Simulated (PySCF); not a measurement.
## Electronic structure of CH7BO3Si2 in real space

```yaml
atoms:
  - { symbol: O, position_ang: [-2.4322, 2.1042, -0.2547] }
  - { symbol: C, position_ang: [-1.6280, 1.3568, 0.2399] }
  - { symbol: Si, position_ang: [-1.7933, -0.5597, 0.3273] }
  - { symbol: O, position_ang: [-0.5889, -1.1373, 1.2329] }
  - { symbol: B, position_ang: [0.7196, -1.2386, 1.5036] }
  - { symbol: O, position_ang: [1.6492, -0.6209, 0.7857] }
  - { symbol: Si, position_ang: [2.0221, 0.3671, -0.4430] }
  - { symbol: H, position_ang: [-0.7009, 1.7896, 0.6905] }
  - { symbol: H, position_ang: [-1.7305, -1.1000, -1.0309] }
  - { symbol: H, position_ang: [-2.9987, -0.9329, 1.0602] }
  - { symbol: H, position_ang: [1.0517, -1.9007, 2.4194] }
  - { symbol: H, position_ang: [3.0974, -0.3415, -1.1317] }
  - { symbol: H, position_ang: [0.8829, 0.6035, -1.3388] }
  - { symbol: H, position_ang: [2.4488, 1.6101, 0.1974] }
```

Geometry: GFN2-xTB.

These are results of PBE0/pcSseg-1, SCF density, gas phase, non-relativistic in PySCF, not measurements.

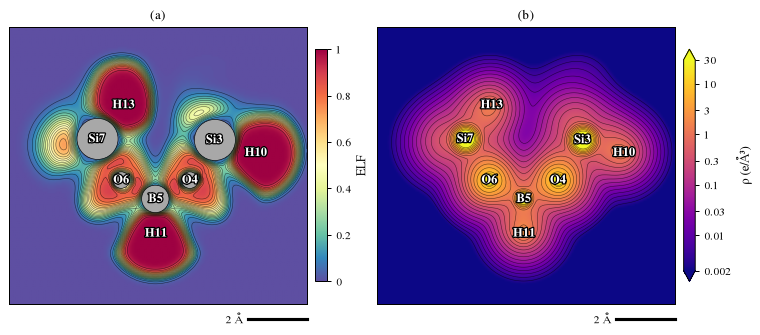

Figure 1. (a) electron localisation function; (b) electron density on the plane of atoms Si3, O4 and B5. Grey discs cover the atomic cores in the ELF map.

What does the map show?

Answer. The plane passes through Si, O, B and H nuclei. B–O (1.33 Å): ρ is about 2.2 e/Å³ halfway; the ELF peaks at about 0.90 between the atoms: a polar covalent bond. Si–O (1.61 Å): ρ is about 1.2 e/Å³ halfway; the ELF peaks at about 0.85 between the atoms (a short, strongly polar bond). B–H (1.18 Å): the density is about 1.3 e/Å³ at the midpoint; the ELF climbs to about 1 towards the hydrogen, as it does in any bond to H (an ordinary covalent bond to hydrogen). Si–H (1.46 Å): ρ is about 0.84 e/Å³ halfway; the ELF climbs to about 1 towards the hydrogen. The ELF also peaks beside O6 and O4, away from the bonds: lone-pair regions.

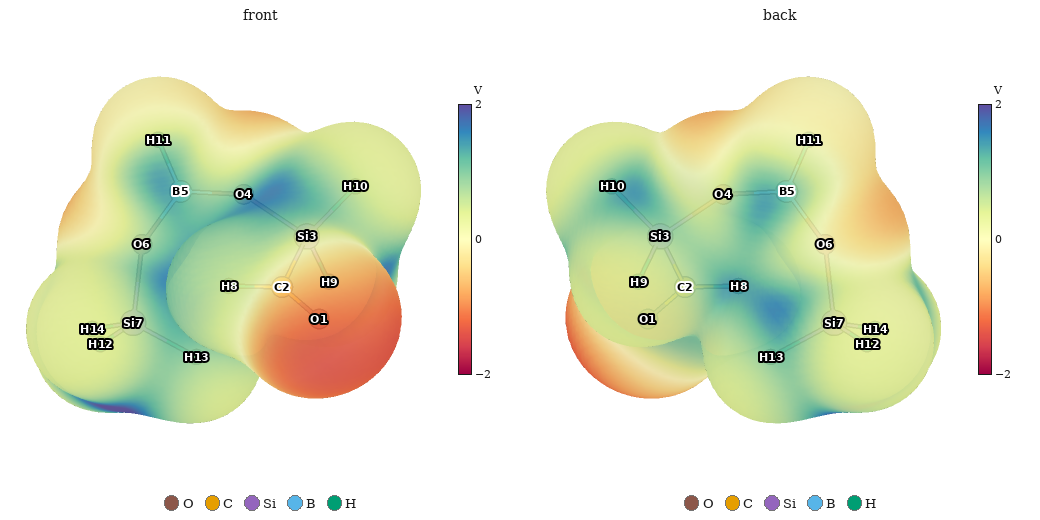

Figure 2. The molecular electrostatic potential painted on the density surface at 0.002 e/bohr³, seen from the front and from behind; red is negative and blue positive.

Describe the electrostatic potential map.

Answer. The most negative region (about −1.4 V) lies over O1, the most positive (about +1.9 V) over Si7. O1 is a likely acceptor of a hydrogen bond.

What dipole moment does the calculation give?

Answer. Its dipole moment is 1.54 D.

The PBE0/pcSseg-1 NMR shielding run behind this (14 atoms in its input) took 28 s of wall time on one thread of Arm Neoverse V1, with a peak memory of 0.74 GiB. The host was shared with other jobs, which can slow a run.
